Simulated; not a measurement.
# A defect in a wire: Nb wire along [110], 5 atoms a period, vacancy of one Nb

What does the defect do to the conductance?

Program: an electronic-structure code. Level of theory: DFT PBE, plane waves, PAW; relaxation of a wire's period, in the first sound run; inputs show where later runs differ. Results are calculated unless marked as measured.

### 1. Set-up

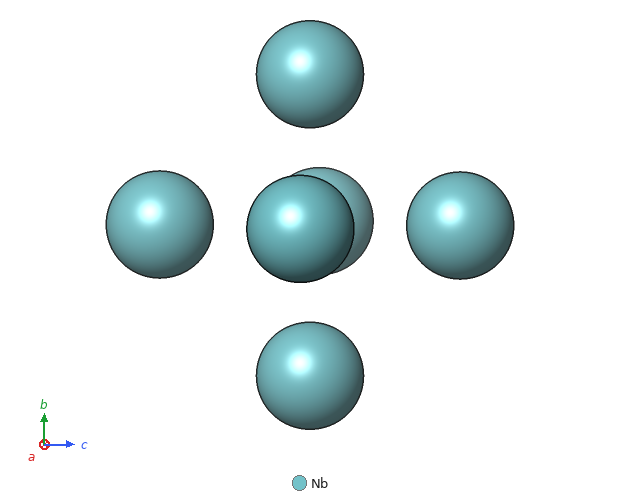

The starting structure, seen from the side, with the c axis across the page (niobium teal). Some periodic images of atoms are drawn too.

The cell holds 5 atoms: 5 Nb. Its edges and angles: a = 10.110 Å, b = 11.481 Å, c = 4.681 Å, α = 90.0°, β = 90.0°, γ = 90.0°. Vacuum lies along a and b. The structure's axis is c.

### 2. Relaxing the period

Band widths follow the bond lengths, so the wire is relaxed first. The atoms and the third cell vector are free; the box across stays fixed as vacuum. A Fermi-Dirac smearing is set since the result may be a metal. The pressure printed is a third of the stress's trace over the whole box, vacuum included; only the stress along the axis is relaxed.

Input file input.yaml:

```yaml
crystal:
  lattice:
    - [10.11, 0.0, 0.0]
    - [0.0, 11.481, 0.0]
    - [0.0, 0.0, 4.6810468915]
  atoms:
    - { symbol: Nb, position: [0.5, 0.500002042, 0.0] }
    - { symbol: Nb, position: [0.336300692, 0.500002042, 0.5] }
    - { symbol: Nb, position: [0.5, 0.296141451, 0.5] }
    - { symbol: Nb, position: [0.5, 0.703862633, 0.5] }
    - { symbol: Nb, position: [0.663699308, 0.500002042, 0.5] }
kpoints:
  mp_grid: { grid: [1, 1, 18] }
scf:
  occupations: { method: fermi_dirac, width: 0.05 }
hamiltonian:
  xc: pbe
relax:
  cell: { fix: [a, b, alpha, beta, gamma] }
  max_steps: 60
```

Command:

```bash
> dft run input.yaml --threads 4 --pin off --max-ram 16384MiB --backend cpu --events-out ev --progress --plain --runs-dir out
```

Numbers of over 12 decimals in the logs are rounded to 6 here.

What it wrote:

```text
Engine: dft, aarch64-unknown-linux-gnu
Pseudopotentials: kind: paw
Pseudopotential: Nb, paw, valence charge 13, recommended cutoff 420 eV (normal), Nb.paw
Functional definition: PBE
  parameter kappa = 0.804
  parameter beta = 0.066725
  exchange = pbe_x(kappa = kappa, mu = beta*pi^2/3)
  correlation = pbe_c(beta = beta)
Crystal: 5 atoms, lattice volume = 543.343 Å³
Basis set: ecut = 420 eV, 10605 PW (Γ), exchange–correlation on 144×160×64 points (8 copies of the dense FFT grid, shifted against one another)
Bands: 39, of which v1, the nominal top of the filled ones, is band 33 counted from 1 (32 counted from 0)
Symmetry: 8 space group operations
Space group: Pmmm (ITA 47), of the structure as read, at distance tolerance 8.2e-5 Å
k-points: 10 of 18
Non-local potential: Nb, projectors of the file, l = 0: 3, l = 1: 2, l = 2: 2, l = 3: 1
PAW form: soft (Blöchl's): semilocal exchange-correlation on the pseudo side does not see the compensation charge
PAW one-centre angular grid: Nb, 590 points (default); XC on 64 Gauss nodes
Initial density: superposition of atomic densities (neutral atoms: chi_scale 0, normalization atom), corrected by the library's trained network
Initial wavefunctions: pseudopotential atomic-orbital guess
Functional: x = pbe(κ = 0.804, μ = 0.219515), c = pbe(β = 0.066725)
SCF iter   1: F=—  HF=-22746.852761 eV  |F-HF|=—  |Δ(HF+E_count)|=         —  Δρ=7.69e-3  dr2=2.28e-1  ethr=1.77e-3  ⟨swp⟩=7.5  Hψ=1568  notcnv=0
preconditioner: auto → LDOS  [metal: Δε(μ)=0.047 eV  Ē_g=1.880 eV  σ=0.050 eV  W_gap=0.23  n_scr=74 (ndim 8)  ℏωp=8.0 eV  f_vac=0.587  D(μ)=8.47/eV (n_scr^D=44)  β→1.0]
SCF iter   2: F=—  HF=-22746.866109 eV  |F-HF|=—  |Δ(HF+E_count)|=   1.33e-2  Δρ=2.82e-3  dr2=6.42e-2  ethr=3.50e-4  ⟨swp⟩=4.4  Hψ=960  notcnv=0
SCF iter   3: F=—  HF=-22746.861781 eV  |F-HF|=—  |Δ(HF+E_count)|=   4.33e-3  Δρ=1.73e-3  dr2=4.66e-2  ethr=9.87e-5  ⟨swp⟩=3.3  Hψ=779  notcnv=0
SCF iter   4: F=—  HF=-22746.859864 eV  |F-HF|=—  |Δ(HF+E_count)|=   1.92e-3  Δρ=9.01e-4  dr2=8.01e-3  ethr=7.17e-5  ⟨swp⟩=2.0  Hψ=484  notcnv=0
SCF iter   5: F=—  HF=-22746.858935 eV  |F-HF|=—  |Δ(HF+E_count)|=   9.29e-4  Δρ=3.83e-4  dr2=1.66e-3  ethr=1.23e-5  ⟨swp⟩=2.0  Hψ=503  notcnv=0
SCF iter   6: F=—  HF=-22746.858873 eV  |F-HF|=—  |Δ(HF+E_count)|=   6.21e-5  Δρ=1.35e-4  dr2=2.75e-4  ethr=2.55e-6  ⟨swp⟩=1.9  Hψ=475  notcnv=0
SCF iter   7: F=—  HF=-22746.858884 eV  |F-HF|=—  |Δ(HF+E_count)|=   1.09e-5  Δρ=3.22e-5  dr2=1.03e-5  ethr=4.22e-7  ⟨swp⟩=2.0  Hψ=496  notcnv=0
SCF iter   8: F=—  HF=-22746.859093 eV  |F-HF|=—  |Δ(HF+E_count)|=   2.09e-4  Δρ=1.18e-5  dr2=1.03e-6  ethr=1.58e-8  ⟨swp⟩=2.8  Hψ=645  notcnv=0
SCF iter   9: F=—  HF=-22746.859094 eV  |F-HF|=—  |Δ(HF+E_count)|=   9.32e-7  Δρ=5.41e-6  dr2=4.77e-7  ethr=1.59e-9  ⟨swp⟩=2.0  Hψ=523  notcnv=0
SCF iter  10: F=-22746.859094 eV  HF=-22746.859094 eV  |F-HF|=4.22e-8  |Δ(HF+E_count)|=   1.30e-7  Δρ=2.04e-6  dr2=6.78e-8  ethr=1.54e-10  ⟨swp⟩=4.1  Hψ=1424  notcnv=0
SCF 1 converged in 10 iterations: F = -22746.859094 eV  dr2 = 6.78e-8
  greatest PAW one-centre occupation: 0.998 electrons in one spin orbital (limit 2), on the Nb atom at site 0 (counted from 0), in its partial waves of l = 0
relax step   1: F+E_penalty+E_count = -22746.85909385 eV  Δ(F+E_penalty+E_count) = +0.000e0 eV  max|allowed force component| = 4.902e0 eV/Å  Δτ_max = 0.0000 Å  P = -4.984 GPa  Ω = 543.343 Å³  fix = [a, b, alpha, beta, gamma]  reactions: a -3.351, b -6.697 GPa  (10 SCF iters, dr2 threshold 1.00e-7 eV, accepted)
Crystal: 5 atoms, lattice volume = 537.291 Å³
Basis set: ecut = 420 eV, 10517 PW (Γ), exchange–correlation on 144×160×64 points (8 copies of the dense FFT grid, shifted against one another)
Initial density: handed on by an earlier stage of this run
Initial wavefunctions: those handed on with the density
iter 1 solved again at ethr=2.84e-3 eV; its pass at ethr=3.10e-3 eV (dr2=1.85e0 eV) is discarded
SCF iter   1: F=—  HF=-22749.499957 eV  |F-HF|=—  |Δ(HF+E_count)|=         —  Δρ=1.34e-2  dr2=1.93e0  ethr=2.84e-3  ⟨swp⟩=1.0  Hψ=2103  notcnv=0
preconditioner: auto → LDOS  [metal: Δε(μ)=0.157 eV  Ē_g=2.302 eV  σ=0.050 eV  W_gap=0.46  n_scr=66 (ndim 8)  ℏωp=8.0 eV  f_vac=0.611  D(μ)=8.34/eV (n_scr^D=44)  β→1.0]
SCF iter   2: F=—  HF=-22749.525640 eV  |F-HF|=—  |Δ(HF+E_count)|=   2.57e-2  Δρ=1.11e-2  dr2=1.93e0  ethr=2.84e-3  ⟨swp⟩=3.4  Hψ=834  notcnv=0
SCF iter   3: F=—  HF=-22749.345732 eV  |F-HF|=—  |Δ(HF+E_count)|=   1.80e-1  Δρ=4.26e-3  dr2=3.00e-1  ethr=2.84e-3  ⟨swp⟩=2.3  Hψ=682  notcnv=0
SCF iter   4: F=—  HF=-22749.322464 eV  |F-HF|=—  |Δ(HF+E_count)|=   2.33e-2  Δρ=1.01e-3  dr2=1.81e-2  ethr=4.62e-4  ⟨swp⟩=2.1  Hψ=571  notcnv=0
SCF iter   5: F=—  HF=-22749.321154 eV  |F-HF|=—  |Δ(HF+E_count)|=   1.31e-3  Δρ=3.80e-4  dr2=1.69e-3  ethr=2.79e-5  ⟨swp⟩=2.0  Hψ=516  notcnv=0
SCF iter   6: F=—  HF=-22749.321224 eV  |F-HF|=—  |Δ(HF+E_count)|=   7.01e-5  Δρ=1.34e-4  dr2=1.50e-4  ethr=2.60e-6  ⟨swp⟩=2.2  Hψ=510  notcnv=0
SCF iter   7: F=—  HF=-22749.321464 eV  |F-HF|=—  |Δ(HF+E_count)|=   2.40e-4  Δρ=3.82e-5  dr2=1.27e-5  ethr=2.31e-7  ⟨swp⟩=2.2  Hψ=572  notcnv=0
SCF iter   8: F=—  HF=-22749.321466 eV  |F-HF|=—  |Δ(HF+E_count)|=   2.20e-6  Δρ=1.09e-5  dr2=6.23e-7  ethr=1.95e-8  ⟨swp⟩=2.7  Hψ=654  notcnv=0
SCF iter   9: F=-22749.321467 eV  HF=-22749.321467 eV  |F-HF|=8.48e-8  |Δ(HF+E_count)|=   4.31e-7  Δρ=4.05e-6  dr2=1.89e-7  ethr=7.69e-10  ⟨swp⟩=5.1  Hψ=1365  notcnv=0
SCF 2 converged in 9 iterations: F = -22749.321467 eV  dr2 = 1.89e-7
relax step   2: F+E_penalty+E_count = -22749.32146682 eV  Δ(F+E_penalty+E_count) = -2.462e0 eV  max|allowed force component| = 3.261e0 eV/Å  Δτ_max = 0.1950 Å  P = -3.005 GPa  Ω = 537.291 Å³  energy of the carried Pulay correction = +1.660e-4 eV  fix = [a, b, alpha, beta, gamma]  reactions: a -1.446, b -4.124 GPa  (9 SCF iters, dr2 threshold 5.00e-7 eV, accepted)
Crystal: 5 atoms, lattice volume = 530.769 Å³
Basis set: ecut = 420 eV, 10401 PW (Γ), exchange–correlation on 144×160×64 points (8 copies of the dense FFT grid, shifted against one another)
iter 1 solved again at ethr=2.21e-3 eV; its pass at ethr=3.10e-3 eV (dr2=1.44e0 eV) is discarded
SCF iter   1: F=—  HF=-22750.389474 eV  |F-HF|=—  |Δ(HF+E_count)|=         —  Δρ=1.32e-2  dr2=1.46e0  ethr=2.21e-3  ⟨swp⟩=1.1  Hψ=2199  notcnv=0
preconditioner: auto → LDOS  [insulator: Δε(μ)=0.167 eV  Ē_g=2.608 eV  σ=0.050 eV  W_gap=0.52  n_scr=66 (ndim 8)  ℏωp=8.1 eV  f_vac=0.628  D(μ)=6.08/eV (n_scr^D=22)  ε∞_Penn≈10.5  β→1.0]
SCF iter   2: F=—  HF=-22750.456331 eV  |F-HF|=—  |Δ(HF+E_count)|=   6.69e-2  Δρ=1.26e-2  dr2=1.97e0  ethr=2.21e-3  ⟨swp⟩=3.8  Hψ=1143  notcnv=0
SCF iter   3: F=—  HF=-22750.192020 eV  |F-HF|=—  |Δ(HF+E_count)|=   2.64e-1  Δρ=2.35e-3  dr2=7.94e-2  ethr=2.21e-3  ⟨swp⟩=2.5  Hψ=659  notcnv=0
SCF iter   4: F=—  HF=-22750.186165 eV  |F-HF|=—  |Δ(HF+E_count)|=   5.86e-3  Δρ=8.10e-4  dr2=6.63e-3  ethr=1.22e-4  ⟨swp⟩=2.1  Hψ=567  notcnv=0
SCF iter   5: F=—  HF=-22750.186178 eV  |F-HF|=—  |Δ(HF+E_count)|=   1.28e-5  Δρ=3.65e-4  dr2=1.88e-3  ethr=1.02e-5  ⟨swp⟩=2.0  Hψ=522  notcnv=0
SCF iter   6: F=—  HF=-22750.186155 eV  |F-HF|=—  |Δ(HF+E_count)|=   2.28e-5  Δρ=1.50e-4  dr2=2.75e-4  ethr=2.89e-6  ⟨swp⟩=2.0  Hψ=520  notcnv=0
SCF iter   7: F=—  HF=-22750.186325 eV  |F-HF|=—  |Δ(HF+E_count)|=   1.70e-4  Δρ=4.91e-5  dr2=2.19e-5  ethr=4.23e-7  ⟨swp⟩=2.0  Hψ=540  notcnv=0
SCF iter   8: F=—  HF=-22750.186328 eV  |F-HF|=—  |Δ(HF+E_count)|=   2.56e-6  Δρ=1.99e-5  dr2=4.94e-6  ethr=3.37e-8  ⟨swp⟩=2.0  Hψ=527  notcnv=0
SCF iter   9: F=-22750.186328 eV  HF=-22750.186328 eV  |F-HF|=1.06e-9  |Δ(HF+E_count)|=   1.44e-7  Δρ=5.73e-6  dr2=2.17e-7  ethr=7.69e-10  ⟨swp⟩=4.2  Hψ=1595  notcnv=0
SCF 3 converged in 9 iterations: F = -22750.186328 eV  dr2 = 2.17e-7
relax step   3: F+E_penalty+E_count = -22750.18632786 eV  Δ(F+E_penalty+E_count) = -8.649e-1 eV  max|allowed force component| = 3.483e-1 eV/Å  Δτ_max = 0.1948 Å  P = -0.688 GPa  Ω = 530.769 Å³  energy of the carried Pulay correction = +3.471e-4 eV  fix = [a, b, alpha, beta, gamma]  reactions: a -0.323, b +0.270 GPa  (9 SCF iters, dr2 threshold 5.00e-7 eV, accepted)
[...]
relax step   4: F+E_penalty+E_count = -22750.39867656 eV  Δ(F+E_penalty+E_count) = -2.123e-1 eV  max|allowed force component| = 8.816e-1 eV/Å  Δτ_max = 0.0372 Å  P = +0.041 GPa  Ω = 504.289 Å³  energy of the carried Pulay correction = +1.105e-3 eV  fix = [a, b, alpha, beta, gamma]  reactions: a +0.820, b -0.063 GPa  (8 SCF iters, dr2 threshold 5.00e-7 eV, accepted)
[...]
relax step   5: F+E_penalty+E_count = -22750.49282661 eV  Δ(F+E_penalty+E_count) = -9.415e-2 eV  max|allowed force component| = 6.776e-1 eV/Å  Δτ_max = 0.0926 Å  P = +0.348 GPa  Ω = 481.397 Å³  energy of the carried Pulay correction = +1.792e-3 eV  fix = [a, b, alpha, beta, gamma]  reactions: a -0.069, b +0.921 GPa  (8 SCF iters, dr2 threshold 5.00e-7 eV, accepted)
[...]
relax step   6: F+E_penalty+E_count = -22750.51482411 eV  Δ(F+E_penalty+E_count) = -2.200e-2 eV  max|allowed force component| = 1.321e-1 eV/Å  Δτ_max = 0.0384 Å  P = -0.073 GPa  Ω = 481.662 Å³  energy of the carried Pulay correction = +1.784e-3 eV  fix = [a, b, alpha, beta, gamma]  reactions: a -0.082, b -0.136 GPa  (7 SCF iters, dr2 threshold 5.00e-7 eV, accepted)
[...]
relax step   7: F+E_penalty+E_count = -22750.51526365 eV  Δ(F+E_penalty+E_count) = -4.395e-4 eV  max|allowed force component| = 8.925e-2 eV/Å  Δτ_max = 0.0118 Å  P = +0.051 GPa  Ω = 484.112 Å³  energy of the carried Pulay correction = +1.709e-3 eV  fix = [a, b, alpha, beta, gamma]  reactions: a +0.088, b +0.083 GPa  (7 SCF iters, dr2 threshold 5.00e-7 eV, accepted)
[...]
relax step   8: F+E_penalty+E_count = -22750.51602833 eV  Δ(F+E_penalty+E_count) = -7.647e-4 eV  max|allowed force component| = 1.035e-3 eV/Å  Δτ_max = 0.0069 Å  P = +0.012 GPa  Ω = 482.826 Å³  energy of the carried Pulay correction = +1.749e-3 eV  fix = [a, b, alpha, beta, gamma]  reactions: a -0.005, b +0.039 GPa  (6 SCF iters, dr2 threshold 4.98e-7 eV, accepted)
Basis set: ecut = 420 eV, 9383 PW (Γ), exchange–correlation on 144×160×60 points (8 copies of the dense FFT grid, shifted against one another)
Initial wavefunctions: pseudopotential atomic-orbital guess (no wavefunctions were taken with the density)
iter 1 solved again at ethr=1.08e-6 eV; its pass at ethr=3.10e-3 eV (dr2=7.01e-4 eV) is discarded
SCF iter   1: F=—  HF=-22750.514234 eV  |F-HF|=—  |Δ(HF+E_count)|=         —  Δρ=8.68e-5  dr2=4.39e-6  ethr=1.08e-6  ⟨swp⟩=4.4  Hψ=2765  notcnv=0
preconditioner: auto → LDOS  [insulator: Δε(μ)=0.182 eV  Ē_g=2.571 eV  σ=0.050 eV  W_gap=0.54  n_scr=58 (ndim 8)  ℏωp=8.4 eV  f_vac=0.617  D(μ)=2.48/eV (n_scr^D=8)  ε∞_Penn≈11.8  β→1.0]
SCF iter   2: F=—  HF=-22750.514463 eV  |F-HF|=—  |Δ(HF+E_count)|=   2.29e-4  Δρ=1.26e-5  dr2=1.06e-6  ethr=6.75e-9  ⟨swp⟩=2.2  Hψ=722  notcnv=0
SCF iter   3: F=—  HF=-22750.514463 eV  |F-HF|=—  |Δ(HF+E_count)|=   2.32e-7  Δρ=1.66e-5  dr2=4.25e-6  ethr=1.62e-9  ⟨swp⟩=2.2  Hψ=694  notcnv=0  recentre
SCF iter   4: F=—  HF=-22750.514462 eV  |F-HF|=—  |Δ(HF+E_count)|=   4.05e-7  Δρ=2.77e-6  dr2=6.78e-8  ethr=1.62e-9  ⟨swp⟩=2.0  Hψ=516  notcnv=0
SCF iter   5: F=—  HF=-22750.514462 eV  |F-HF|=—  |Δ(HF+E_count)|=   3.07e-9  Δρ=8.42e-7  dr2=7.67e-9  ethr=1.04e-10  ⟨swp⟩=2.0  Hψ=511  notcnv=0
SCF iter   6: F=—  HF=-22750.514462 eV  |F-HF|=—  |Δ(HF+E_count)|=  2.55e-10  Δρ=2.73e-7  dr2=6.29e-10  ethr=1.18e-11  ⟨swp⟩=2.1  Hψ=518  notcnv=0
SCF iter   7: F=-22750.514462 eV  HF=-22750.514462 eV  |F-HF|=1.46e-11  |Δ(HF+E_count)|=  3.64e-11  Δρ=8.00e-8  dr2=3.31e-11  ethr=1.00e-12  ⟨swp⟩=4.0  Hψ=1700  notcnv=0
SCF 9 converged in 7 iterations: F = -22750.514462 eV  dr2 = 3.31e-11
relax step   9: F+E_penalty+E_count = -22750.51446242 eV  Δ(F+E_penalty+E_count) = +1.566e-3 eV  max|allowed force component| = 5.954e-4 eV/Å  Δτ_max = 0.0000 Å  P = +0.012 GPa  Ω = 482.826 Å³  fix = [a, b, alpha, beta, gamma]  reactions: a -0.003, b +0.040 GPa  stress off target by 9.37e-4 GPa on what of the cell is left free  SCF on the basis re-selected at this cell (its energy is not comparable with the rows above)  (7 SCF iters)
basis re-selected at this cell: Δ(F+E_penalty+E_count) = +1.566e-3 eV, ΔP = +0.000 GPa vs the last step (what re-selecting the basis moved, of the pressure what is left beyond the Pulay correction that the steps carried, after the strain that the cell walked since its last selection, with what the two solves' SCF thresholds leave and, on support functions, any second-order correction that the steps lacked; it is no measure of the basis error at this ecutwfc). The dense FFT grid was sized anew with the basis: this SCF ran on 72×80×30 points, the steps before it on 72×80×32, so part of this shift can come from that change (see relax.cell in the input reference). [rest of the remark cut]
SCF converged after 7 iterations
Free energy (F): -22750.514462 eV
Harris-Foulkes:  -22750.514462 eV  (|F-HF|=1.46e-11)
Internal energy: -22750.492523 eV  (E = F + TS)
E sigma→0 (E₀):  -22750.503493 eV
Entropy (-TS):   -0.021940 eV (-4.388 meV/atom)
Fermi energy:    0.728172 eV
--- Per-component energies (eV) ---
  E_band       = -1449.377051
  E_kinetic    = 1972.633617
  E_local      = -19555.737992  (includes V_loc(G=0)·N_el)
  E_nonlocal   = 614.948564
  E_hartree    = 8557.846183
  E_xc         = -868.785042
  E_vxc        = -1052.507152  (∫ρ·V_xc dr)
  E_paw        = -15371.551381  (= ΣΔE_a)
  E_vpaw       = -544.406132  (= ΣTr[D̂ρ^β])
  E_aug_tail   = 0.000034  (compensation charges beyond the density's cutoff)
  E_ewald      = 1900.153494
  E_smearing   = -0.021940  (= −TS)
  E_closure    = 0.000000  (closes the sum)
  Σ components = -22750.514462   (vs F -22750.514462, Δ=0.00e0)
--- Forces (eV/Å), atoms counted from 1 ---
  atom   1  Nb    -0.00000000     0.00000000     0.00000000
  atom   2  Nb     0.00040717     0.00000000     0.00000000
  atom   3  Nb     0.00000000    -0.00059542    -0.00000000
  atom   4  Nb     0.00000000     0.00059542     0.00000000
  atom   5  Nb    -0.00040717    -0.00000000    -0.00000000
  max |Σ_I F_I| component: 4.04e-26 eV/Å
--- Stress (GPa, compression-positive) ---
       -0.003163       0.000000      -0.000000
        0.000000       0.040116       0.000000
       -0.000000       0.000000      -0.000937
  P = ⅓ Tr σ = 0.0120 GPa (0.120 kbar)
--- Relaxed structure (8 steps of the walk, 8 accepted, 1 SCFs on fresh bases) ---
  F+E_penalty+E_count = -22750.51446242 eV   max|allowed force component| = 5.954e-4 eV/Å   (the final SCF, on the basis selected at the relaxed cell)
  cell:  # Å, volume = 482.8265 Å³
    - [10.11, 0.0, 0.0]
    - [0.0, 11.481, 0.0]
    - [0.0, 0.0, 4.159682]
  atoms:
    - { symbol: Nb, position: [0.5, 0.500002042, 0.0] }
    - { symbol: Nb, position: [0.346638, 0.500002042, 0.5] }
    - { symbol: Nb, position: [0.5, 0.326507, 0.5] }
    - { symbol: Nb, position: [0.5, 0.673497, 0.5] }
    - { symbol: Nb, position: [0.653362, 0.500002042, 0.5] }
```

Run time: 31 s. Hardware: 4 threads of Arm Neoverse V1, shared host; peak memory 0.93 GiB; 2 min of CPU time.

Step by step:

| step | energy less that of the first step (eV) | largest force component (eV/Å) | pressure (GPa) | volume (Å³) |
| --- | --- | --- | --- | --- |
| 1 | 0.0000 | 4.9024 | -4.98 | 543.34 |
| 2 | -2.4624 | 3.2614 | -3.01 | 537.29 |
| 3 | -3.3272 | 0.3483 | -0.69 | 530.77 |
| 4 | -3.5396 | 0.8816 | 0.04 | 504.29 |
| 5 | -3.6337 | 0.6776 | 0.35 | 481.40 |
| 6 | -3.6557 | 0.1321 | -0.07 | 481.66 |
| 7 | -3.6562 | 0.0892 | 0.05 | 484.11 |
| 8 | -3.6569 | 0.0010 | 0.01 | 482.83 |
| 9* | -3.6554 | 0.0006 | 0.01 | 482.83 |

Relaxation steps marked * repeat the geometry before them on a plane-wave basis chosen anew for their cell, so energy and pressure can jump there.

The run keeps the 8 symmetry operations that it works with, so distortions that break them were not tested.

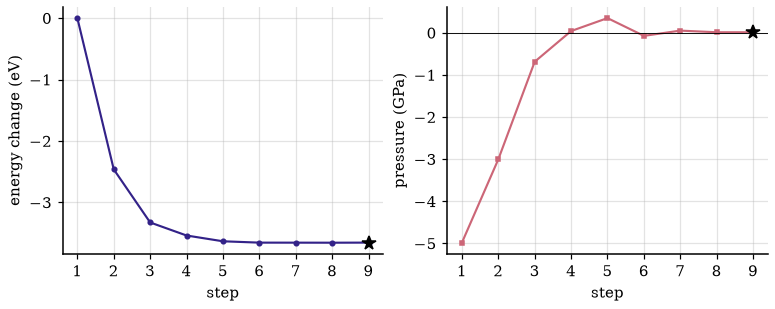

Energy and pressure along the relaxation. Stars mark steps on a basis chosen anew.

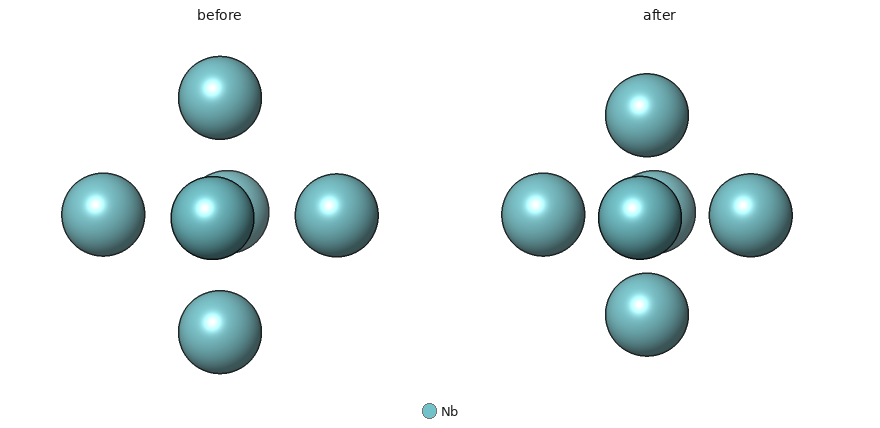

The structure before and after the relaxation, drawn at the same scale.

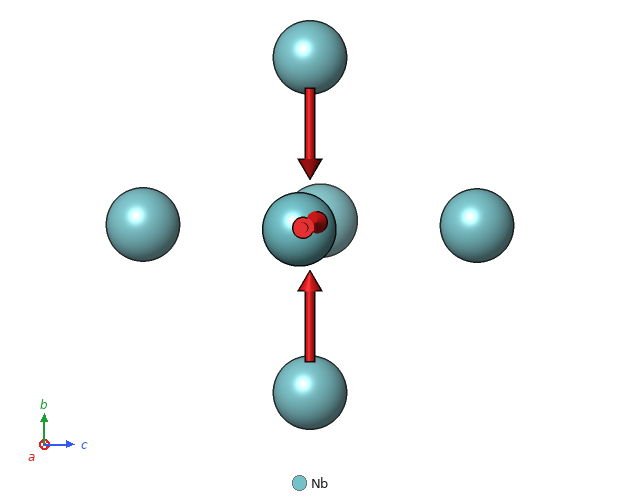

Displacements in the relaxation, exaggerated, measured against the changing cell; the longest in the cell stands for 0.35 Å. Some periodic images of atoms are drawn too.

| cell as run | before | after | change |
| --- | --- | --- | --- |
| c (Å) | 4.681 | 4.160 | -11.1 % |

The atoms that moved most (Å, along periodic axes as changes of fractional coordinates times the final cell, across vacuum about the mean position):

| atom | dx | dy | dz | length |
| --- | --- | --- | --- | --- |
| Nb4 | 0.000 | -0.349 | 0.000 | 0.349 |
| Nb3 | 0.000 | 0.349 | 0.000 | 0.349 |
| Nb5 | -0.105 | 0.000 | 0.000 | 0.105 |
| Nb2 | 0.105 | 0.000 | 0.000 | 0.105 |

Numbers from this step:

* energy at zero smearing: -22750.5035 eV
* cell length along the wire: 4.160 Å

The cell's length comes to 4.160 Å with spin left out.

(Continued in part 2 of 4.)

[Logs are printed without paths, hosts, clocks, repeated set-up lines and the standing remarks that a program may print on its own settings, such as how far it seeks lower states.]

[Hosts, paths, dates, database ids (printed as entryN), source tags and the programs' standing remarks are cut or masked in the printed files.]
